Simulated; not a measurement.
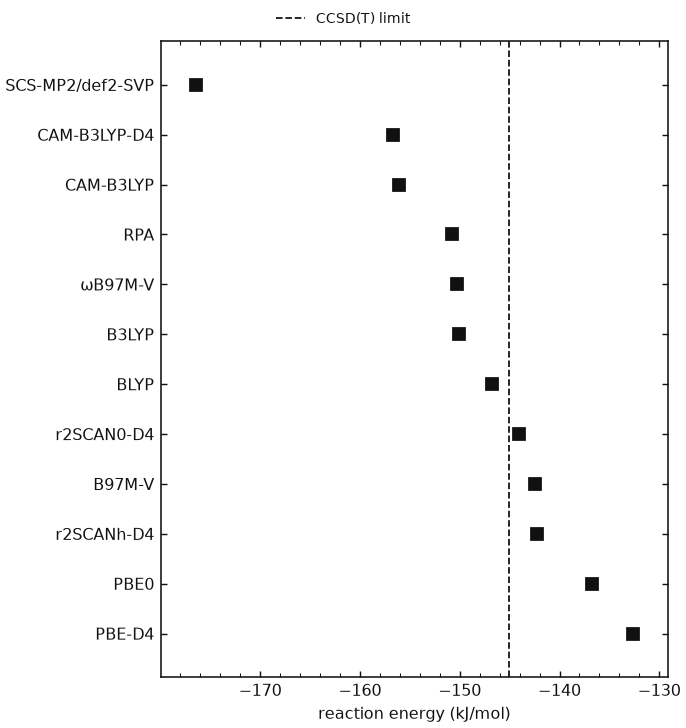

Electronic reaction energy of B₂SiH₆O (B[SiH2]BO) + SiH₄O₄ (O[Si](O)(O)O) → BSiH₅O₄ (BO[Si](O)(O)O) + BSiH₅O (OB[SiH3]) (SMILES in brackets) at several levels (functionals in def2-TZVPP unless a basis is named), isolated molecules at PBE0-D4 triple-zeta geometries, minima by their frequencies, no zero-point or thermal terms. The line is frozen-core CCSD(T) at the basis limit (MP2 extrapolated from triple and quadruple zeta, plus CCSD(T) less MP2 in a smaller set). RPA holds a correlation term that converges slowly with the basis, so part of the distance to the limit is basis error. No dispersion term is added to CAM-B3LYP, B3LYP, BLYP and PBE0. The distance of SCS-MP2/def2-SVP to the limit includes basis error.

### Which level comes closest to the line (CCSD(T) limit), and which misses most?

Closest r2SCAN0-D4 (−144.1 kJ/mol), against −145.1 kJ/mol; farthest SCS-MP2/def2-SVP (−176.5 kJ/mol).

### Give the values.

```tsv
level	kJ/mol	less CCSD(T) limit
SCS-MP2/def2-SVP	−176.5	−31.4
CAM-B3LYP-D4	−156.7	−11.6
CAM-B3LYP	−156.1	−11.0
RPA	−150.8	−5.7
ωB97M-V	−150.3	−5.2
B3LYP	−150.1	−5.0
BLYP	−146.7	−1.7
r2SCAN0-D4	−144.1	1.0
B97M-V	−142.5	2.6
r2SCANh-D4	−142.3	2.8
PBE0	−136.8	8.3
PBE-D4	−132.6	12.4
CCSD(T) limit	−145.1	0.0
```

Known limits of this run: one conformer of each flexible molecule.
